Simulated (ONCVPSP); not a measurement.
**Pseudopotential generation for Er**

- system: erbium (Er, Z = 68), core [Kr] 4d10, reference valence 4f12 5s2 5p6 6s2, valence charge 22.
- method: ONCV potential, PBE, scalar-relativistic, made with ONCVPSP 4.0.1

### Summary

- outcome: generated, with a ghost state
- cutoffs needed: 162 Ha and 258 Ha (the cutoffs at which the residual kinetic energy of the hardest occupied pseudo-wave falls to 1 and 0.1 mHa per electron)
- ghost test: GHOST(-) flagged for s at -734.8 eV, p at -283.4 eV, d at -443.3 eV; GHOST(+) flagged for s at 100.6 eV (flags above 300 eV left out)
- configuration tests: 1 of 4 tests not solved
- largest excitation error among the tests solved: +25 meV (all-electron minus pseudo) for 4f12 5s2 5p6 6s0
- range over which the phases arctan(r R′/R) at the test radius agree within 0.05 rad (a looser test near the poles than one of phase shifts): s: up to about 3.4 Ha; p: up to about 4.7 Ha; d: over the whole range computed; f: over the whole range computed
- hardware: 1 CPU thread, shared host
- wall time: 8.7 s

### Notes

The potential has a bound ghost state, so it can't be used as it stands. The scattering phases part by more than π/2 and stay apart in s from about 4.0 Ha: a level there is either far displaced or one that only the pseudo-atom has. Warnings of the program, in the generation or the tests: wellstate: moderately localized bound state found for n= 5 l= 2; wellstate: negative energy specified for n= 6 l= 1.

### The input
```
# ATOM AND REFERENCE CONFIGURATION
# atsym  z   nc   nv     iexc    psfile
  Er 68.00    9    4        4      upf
#
#   n    l    f
    1    0    2.00
    2    0    2.00
    2    1    6.00
    3    0    2.00
    3    1    6.00
    3    2   10.00
    4    0    2.00
    4    1    6.00
    4    2   10.00
    4    3   12.00
    5    0    2.00
    5    1    6.00
    6    0    2.00
#
# PSEUDOPOTENTIAL AND OPTIMIZATION
# lmax
    3
#
#   l,   rc,      ep,       ncon, nbas, qcut
    0    2.15    0.00    4    8    6.30
    1    2.35    0.00    4    9    5.60
    2    2.15    0.10    4    9    3.70
    3    0.90    0.00    4    9   20.00
#
# LOCAL POTENTIAL
# lloc, lpopt,  rc(5),   dvloc0
    4    5    0.60    6.00
#
# VANDERBILT-KLEINMAN-BYLANDER PROJECTORs
# l, nproj, debl
    0    2    2.70
    1    2    0.50
    2    2    0.60
    3    3    2.70
#
# MODEL CORE CHARGE
# icmod, fcfact, rcfact
    0    0.00    0.00
#
# LOG DERIVATIVE ANALYSIS
# epsh1, epsh2, depsh
   -3.00    5.00    0.02
#
# OUTPUT GRID
# rlmax, drl
    6.00    0.01
#
# TEST CONFIGURATIONS
# ncnf
    4
# nvcnf
#   n    l    f
    4
    4    3   12.00
    5    0    2.00
    5    1    6.00
    6    0    1.00
#
    4
    4    3   12.00
    5    0    2.00
    5    1    6.00
    6    0    0.00
#
    4
    4    3   11.00
    5    0    2.00
    5    1    6.00
    6    0    0.00
#
    5
    4    3   12.00
    5    0    2.00
    5    1    6.00
    6    0    0.00
    6    1    1.00
#
```

Launched with:
```bash
oncvpsp.x < Er.dat > Er.out
```

### Log (extracts)
```
ONCVPSP  (Optimized Norm-Conservinng Vanderbilt PSeudopotential)
scalar-relativistic version 4.0.1

#   n    l    f        energy (Ha)
    1    0    2.00    -2.1085700E+03
    2    0    2.00    -3.5422781E+02
    2    1    6.00    -3.1327089E+02
    3    0    2.00    -7.9368619E+01
    3    1    6.00    -6.6912222E+01
    3    2   10.00    -5.1332466E+01
    4    0    2.00    -1.5655450E+01
    4    1    6.00    -1.1559801E+01
    4    2   10.00    -6.0764935E+00
    4    3   12.00    -1.1525825E-01
    5    0    2.00    -1.9058635E+00
    5    1    6.00    -9.6958197E-01
    6    0    2.00    -1.4079523E-01

Reference configufation results
  iterations    36
  all-electron total energy (Ha)   -1.30863697D+04

Begin loop to  construct optimized pseudo wave functions
and semi-local pseudopoentials for all angular momenta

Calculating optimized projector #   1

 for l=   0

    Fraction of norm inside rc  0.966377
    Optimizing pswf for qcut=   6.29 a_B^-1,  ecut=  19.78 Ha
    Residual kinetic energy error=  2.50D-07 Ha

    Energy error per electron        Cutoff
         Ha          eV             Ha
         0.01000     0.27211        8.54
         0.00100     0.02721       12.31
         0.00010     0.00272       15.00
         0.00001     0.00027       16.91

Calculating optimized projector #   2

 for l=   0

    Fraction of norm inside rc  0.061879
    Optimizing pswf for qcut=   6.29 a_B^-1,  ecut=  19.78 Ha
    Residual kinetic energy error=  4.68D-07 Ha

    Energy error per electron        Cutoff
         Ha          eV             Ha
         0.01000     0.27211        3.09
         0.00100     0.02721       10.80
         0.00010     0.00272       14.27
         0.00001     0.00027       16.85

WARNING wellstate: negative energy specified for n= 6 l=  1
WARNING scattering state with energy  0.25000000
WARNING will be used for the first projector

   Wellstate for l =  1  n =  6
     eigenvalue =   0.2500
     asymptotic potential =   0.7500
     half-point radius =  4.1255

Calculating optimized projector #   1

 for l=   1

    Fraction of norm inside rc  0.927517
    Optimizing pswf for qcut=   5.61 a_B^-1,  ecut=  15.73 Ha
    Residual kinetic energy error=  4.92D-08 Ha

    Energy error per electron        Cutoff
         Ha          eV             Ha
         0.01000     0.27211        6.44
         0.00100     0.02721        8.51
         0.00010     0.00272       10.33
         0.00001     0.00027       11.78

Calculating optimized projector #   2

 for l=   1

    Fraction of norm inside rc  0.135185
    Optimizing pswf for qcut=   5.61 a_B^-1,  ecut=  15.73 Ha
    Residual kinetic energy error=  1.01D-06 Ha

    Energy error per electron        Cutoff
         Ha          eV             Ha
         0.01000     0.27211        5.52
         0.00100     0.02721        7.49
         0.00010     0.00272        8.96
         0.00001     0.00027       11.01

WARNING wellstate: moderately localized bound state found for n= 5 l=  2
WARNING scattering state with energy  0.05000000
WARNING will be used for the first projector

   Wellstate for l =  2  n =  5
     eigenvalue =   0.0500
     asymptotic potential =   0.5500
     half-point radius =  3.7204

   Wellstate for l =  2  n =  6
     eigenvalue =   0.6500
     asymptotic potential =   1.1500
     half-point radius =  4.7390

Calculating optimized projector #   1

 for l=   2

    Fraction of norm inside rc  0.498799
    Optimizing pswf for qcut=   3.70 a_B^-1,  ecut=   6.85 Ha
    Residual kinetic energy error=  7.42D-03 Ha

    Energy error per electron        Cutoff
         Ha          eV             Ha
         0.01000     0.27211        6.50
         0.00100     0.02721       17.25
         0.00010     0.00272       61.82
         0.00001     0.00027       70.67

Calculating optimized projector #   2

 for l=   2

    Fraction of norm inside rc  0.229475
    Optimizing pswf for qcut=   3.70 a_B^-1,  ecut=   6.85 Ha
    Residual kinetic energy error=  8.76D-03 Ha

    Energy error per electron        Cutoff
         Ha          eV             Ha
         0.01000     0.27211        6.63
         0.00100     0.02721       10.03
         0.00010     0.00272       53.61
         0.00001     0.00027       84.53

   Wellstate for l =  3  n =  6
     eigenvalue =   2.5847
     asymptotic potential =   3.0847
     half-point radius =  3.2801

   Wellstate for l =  3  n =  6
     eigenvalue =   5.2847
     asymptotic potential =   5.7847
     half-point radius =  2.1982

Calculating optimized projector #   1

 for l=   3

    Fraction of norm inside rc  0.678632
    Optimizing pswf for qcut=  19.98 a_B^-1,  ecut= 199.66 Ha
    Residual kinetic energy error=  1.09D-04 Ha

    Energy error per electron        Cutoff
         Ha          eV             Ha
         0.01000     0.27211      141.53
         0.00100     0.02721      162.45
         0.00010     0.00272      257.71

Calculating optimized projector #   2

 for l=   3

    Fraction of norm inside rc  0.041511
    Optimizing pswf for qcut=  19.98 a_B^-1,  ecut= 199.66 Ha
    Residual kinetic energy error=  9.17D-07 Ha

    Energy error per electron        Cutoff
         Ha          eV             Ha
         0.01000     0.27211      123.98
         0.00100     0.02721      150.08
         0.00010     0.00272      170.61
         0.00001     0.00027      185.85

Calculating optimized projector #   3

 for l=   3

    Fraction of norm inside rc  0.056180
    Optimizing pswf for qcut=  19.98 a_B^-1,  ecut= 199.66 Ha
    Residual kinetic energy error=  6.13D-06 Ha

    Energy error per electron        Cutoff
         Ha          eV             Ha
         0.01000     0.27211      138.12
         0.00100     0.02721      163.18
         0.00010     0.00272      182.06
         0.00001     0.00027      196.41

Construct Vanderbilt / Kleinmman-Bylander projectors

B matrix Hermiticity error, ll=   0
   1   2    1.4783E-04

  Orthonormal projector coefficients  2.7671E+01  1.3598E+00

B matrix Hermiticity error, ll=   1
   1   2    1.2551E-04

  Orthonormal projector coefficients  1.7394E+01  6.0091E-01

B matrix Hermiticity error, ll=   2
   1   2    4.6167E-05

  Orthonormal projector coefficients -3.5110E+01  7.4175E+00

B matrix Hermiticity error, ll=   3
   1   2   -5.8095E-04
   1   3   -1.3438E-03
   2   3   -2.2222E-04

  Orthonormal projector coefficients -3.5581E+01 -1.5672E+01 -3.7579E+00

Pseudoatom total energy -192.071037

Diagnostic tests using Vanderbilt-Kleinman-Bylander pseudopotentials
  1 or more projectors used as specified by nproj input data

   l    rcore       rmatch      e in        delta e   norm test  slope test

   0   2.1508619   2.2161667  -1.9058635   0.0000012   1.0001498   1.0001398
   0   2.1508619   2.2161667  -0.1407952   0.0000011   1.0000220   1.0000179

   1   2.3527850   2.4242206  -0.9695820   0.0000002   1.0001059   1.0001068
   1   2.3527850   2.4242206   0.2500000   0.0000060   1.0001632   1.0001632

   2   2.1508619   2.2161667   0.0500000   0.0000008   1.0000843   1.0000843
   2   2.1508619   2.2161667   0.6500000  -0.0000004   1.0001462   1.0001462

   3   0.9034525   0.9308833  -0.1152583  -0.0001459   1.0003757   1.0001082
   3   0.9034525   0.9308833   2.5847417  -0.0001362   1.0007352   1.0007352
   3   0.9034525   0.9308833   5.2847417   0.0002635   1.0008640   1.0008640

 Testing for bound ghosts
   n   l    E NL Schr. Eq   E Basis Diag.   E Cutoff

       0                      -27.004779     57.25  WARNING - GHOST(-)
   1   0       -1.905862       -1.905810     57.25
   2   0       -0.140794       -0.109241     57.25

       1                      -10.416264     71.68  WARNING - GHOST(-)
   2   1       -0.969582       -0.969574     71.68

       2                      -16.290939     95.63  WARNING - GHOST(-)
   3   2       -0.033605       -0.012432     95.63

   4   3       -0.115404       -0.097524    748.01

 Testing for highly-localized positive-energy ghosts
       l    <radius>/rc     E Basis Diag.   E Cutoff

       0        0.998938        3.697927     57.25  WARNING - GHOST(+)

       2        0.489324       29.797535     95.63  WARNING - GHOST(+)

Test configuration 0

   n   l     f        eae           eps        diff
   1   0  2.0000-2108.56997619
   2   0  2.0000 -354.22780503
   2   1  6.0000 -313.27089243
   3   0  2.0000  -79.36861949
   3   1  6.0000  -66.91222212
   3   2 10.0000  -51.33246577
   4   0  2.0000  -15.65544984
   4   1  6.0000  -11.55980146
   4   2 10.0000   -6.07649350
   4   3 12.0000   -0.11525825   -0.11540411   -1.46D-04
   5   0  2.0000   -1.90586348   -1.90586229    1.19D-06
   5   1  6.0000   -0.96958197   -0.96958177    1.96D-07
   6   0  2.0000   -0.14079523   -0.14079411    1.12D-06

    Total energies and differences
      AE_ref= -1.30863697D+04  AE_tst= -1.30863697D+04  dif=  0.00D+00
      PS_ref= -1.92071037D+02  PS_tst= -1.92071037D+02  dif= -3.13D-13
      PSP excitation error=  3.13D-13

Test configuration 1

   n   l     f        eae           eps        diff
   1   0  2.0000-2108.81267531
   2   0  2.0000 -354.46951302
   2   1  6.0000 -313.51273759
   3   0  2.0000  -79.60899947
   3   1  6.0000  -67.15262835
   3   2 10.0000  -51.57299506
   4   0  2.0000  -15.89635261
   4   1  6.0000  -11.80091098
   4   2 10.0000   -6.31788778
   4   3 12.0000   -0.35717250   -0.35749365   -3.21D-04
   5   0  2.0000   -2.15041542   -2.15008021    3.35D-04
   5   1  6.0000   -1.21359491   -1.21341506    1.80D-04
   6   0  1.0000   -0.33288333   -0.33283629    4.70D-05

    Total energies and differences
      AE_ref= -1.30863697D+04  AE_tst= -1.30861342D+04  dif=  2.35D-01
      PS_ref= -1.92071037D+02  PS_tst= -1.91836380D+02  dif=  2.35D-01
      PSP excitation error=  8.30D-04

Test configuration 2

   n   l     f        eae           eps        diff
   1   0  2.0000-2109.09845160
   2   0  2.0000 -354.75338343
   2   1  6.0000 -313.79680787
   3   0  2.0000  -79.89071923
   3   1  6.0000  -67.43438579
   3   2 10.0000  -51.85494456
   4   0  2.0000  -16.17887930
   4   1  6.0000  -12.08374539
   4   2 10.0000   -6.60113079
   4   3 12.0000   -0.64079225   -0.64150656   -7.14D-04
   5   0  2.0000   -2.43733298   -2.43653863    7.94D-04
   5   1  6.0000   -1.49837170   -1.49791865    4.53D-04

    Total energies and differences
      AE_ref= -1.30863697D+04  AE_tst= -1.30856947D+04  dif=  6.75D-01
      PS_ref= -1.92071037D+02  PS_tst= -1.91396979D+02  dif=  6.74D-01
      PSP excitation error=  9.36D-04

Test configuration 3

psatom: WARNING lschvkbb convergence error n,l,iter=   4   3   3
ea(ii),et,emin,emax -1.154041E-01 -1.269445E-01 -1.269445E-01 -1.269445E-01
run_config: WARNING for fully non-local PS atom, stg. 1
 WARNING no output for configuration 4

Test configuration 4

   n   l     f        eae           eps        diff
   1   0  2.0000-2108.86512620
   2   0  2.0000 -354.52136570
   2   1  6.0000 -313.56461919
   3   0  2.0000  -79.66014798
   3   1  6.0000  -67.20378536
   3   2 10.0000  -51.62423036
   4   0  2.0000  -15.94794496
   4   1  6.0000  -11.85262913
   4   2 10.0000   -6.36977765
   4   3 12.0000   -0.40931548   -0.40992734   -6.12D-04
   5   0  2.0000   -2.20442286   -2.20373789    6.85D-04
   5   1  6.0000   -1.26656081   -1.26607735    4.83D-04
   6   1  1.0000   -0.22892974   -0.22889351    3.62D-05

    Total energies and differences
      AE_ref= -1.30863697D+04  AE_tst= -1.30860012D+04  dif=  3.68D-01
      PS_ref= -1.92071037D+02  PS_tst= -1.91703496D+02  dif=  3.68D-01
      PSP excitation error=  8.97D-04
```

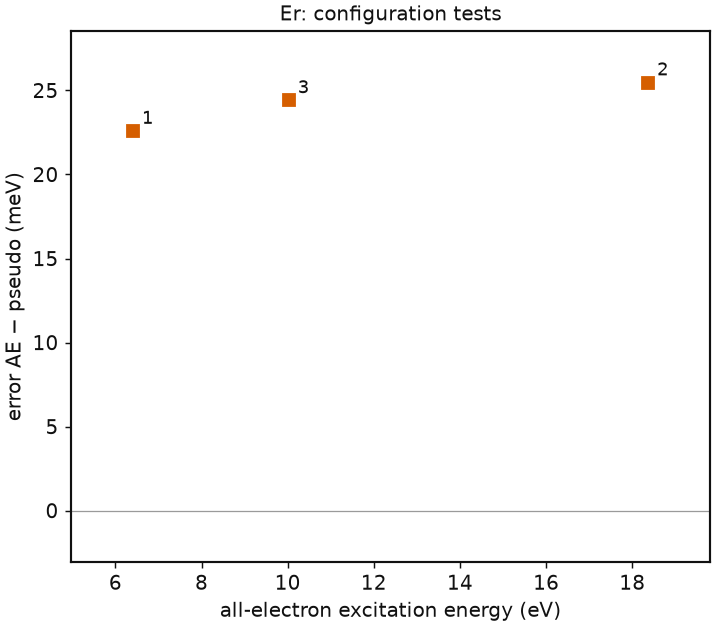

Errors, all-electron minus pseudo, of the energies of valence configurations relative to the unpolarised reference 4f12 5s2 5p6 6s2. Points: 1 = 4f12 5s2 5p6 6s1; 2 = 4f12 5s2 5p6 6s0; 3 = 4f12 5s2 5p6 6s0 6p1. Not all tests gave a result: 1 of 4 tests not solved.

- Worst configuration: 4f12 5s2 5p6 6s0 (charge +2): the error is +25 meV on an all-electron energy of +18.37 eV relative to the reference, or 0.14 %. The potential isn't sound: its ghost test gives GHOST(-) flagged for s at -734.8 eV, p at -283.4 eV, d at -443.3 eV; GHOST(+) flagged for s at 100.6 eV (flags above 300 eV left out).

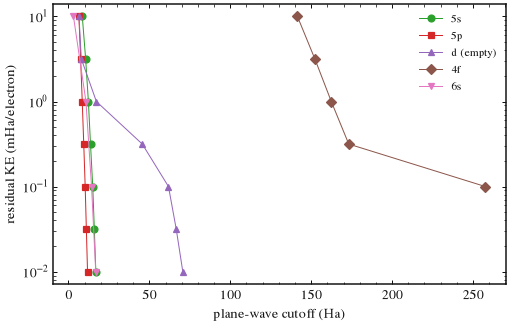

Residual kinetic energy of the pseudo-waves (the first of each channel, and further valence shells) beyond the plane-wave cutoff, as the generator prints it.

- Hardest wave at 1 mHa per electron: 4f, with rc = 0.90 bohr and qcut = 20 1/bohr. The optimisation minimises, but can't always remove, the kinetic energy above qcut²/2 = 200.0 Ha, and a larger rc would as a rule soften the wave at some cost in transferability.
- Cutoffs for 1 mHa per electron: 4f: 162 Ha; d (empty): 17 Ha; 5s: 12 Ha; 6s: 11 Ha; 5p: 8.5 Ha.
- Cutoffs for the occupied states: 162 Ha for 1 mHa and 258 Ha for 0.1 mHa per electron. The first is set by 4f.

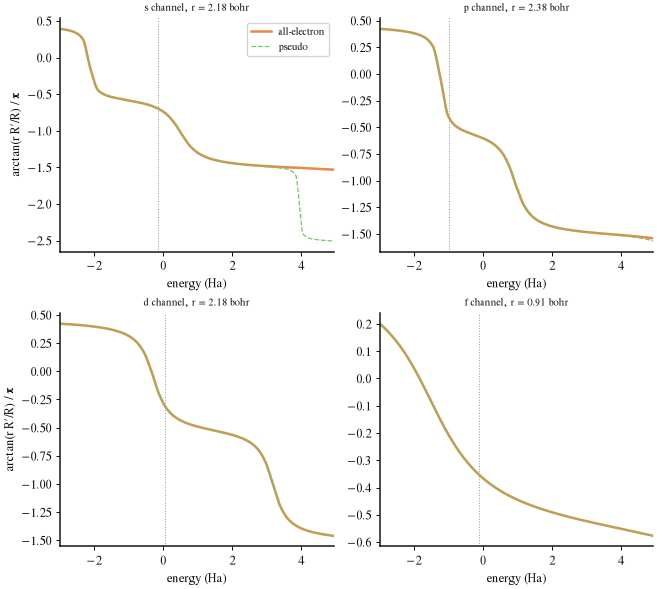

Unwrapped phase arctan(r R′/R) in units of π against energy, all-electron (solid) and pseudo (dashed); the pseudo phase is matched to the all-electron one at the reference energy. Here R(r) is the radial function. A near-vertical step is a level narrower than the spacing of the points behind the curves. The dotted line marks the reference energy of the channel.

- Ghost states: Going away from the reference energies, the phases part by more than π/2 in: s at about 4.0 Ha (above its reference energy, pseudo phase lower, at the flagged ghost). Such a step is either a state that only one of the two atoms has or an ordinary level shifted in energy. The separate test gives: GHOST(-) flagged for s at -734.8 eV, p at -283.4 eV, d at -443.3 eV; GHOST(+) flagged for s at 100.6 eV (flags above 300 eV left out). The bound ghosts lie below the range of the plot.
- First channel to depart above its reference energy: the s channel: its phase error passes 0.05 rad 3.6 Ha above its reference energy, against 5.7 Ha for p.
- Range over which the phases agree within 0.05 rad: s: up to about 3.4 Ha; p: up to about 4.7 Ha; d: over the whole range drawn; f: over the whole range drawn.
